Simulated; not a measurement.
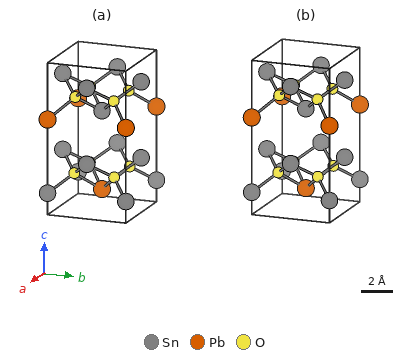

The structure of solid Sn3PbO4 (a generated structure, set up in I4mm) before (left) and after (right) a relaxation, at one scale.

The picture is a ball-and-stick view of the conventional cell (2 times the calculation's cell), seen slightly off an axis. Lengths and directions refer to the drawn axes.

Level of theory: DFT PBE, scalar-relativistic, plane waves, PAW. Settings: plane-wave cutoff 420 eV; k-point mesh 8 × 8 × 8; occupations gaussian; smearing width 0.02 eV; no spin polarisation; cell relaxed at fixed volume; force threshold 0.01 eV/Å; at most 30 steps.

Describe what moved and what it gained.

Answer. After 4 accepted moves (6 points after the start) the energy has fallen by 3.4 meV per atom. Largest force component: 0.39 eV/Å at the start, 0.0033 eV/Å at the end. The pressure goes from −2.15 to −0.45 GPa. The line search rejected the trial step at point 4 of the run. At 1 point the geometry stayed and the basis and grid were re-selected for the new cell (energy shift of 0.1 meV per atom at most each time). The largest move relative to the cell is that of the Pb atom, 0.034 Å along +c. By element the largest moves are Pb 0.034 Å, Sn 0.031 Å, O 0.003 Å. The drawn cell changes at constant volume: a = b 5.580 → 5.539 Å (−0.7 %), c 10.481 → 10.639 Å (+1.5 %). Near-neighbour distances that change, for instance: O–Pb 2.406 → 2.384 Å, O–Sn 2.261 → 2.241 Å. The space group stays I4mm (No. 107).

Run time: the PBE fixed-volume relaxation behind this (8 atoms in its input) took 8.6 min on one thread of Intel Xeon at 2.5 GHz (Skylake/Cascade Lake), with a peak memory of 0.67 GiB. The command was `dft run input.yaml --threads 1 --pin off --max-ram 2560MiB --backend cpu --events-out ev --progress --plain --runs-dir out`. The host was shared with other jobs. The program was a development build.
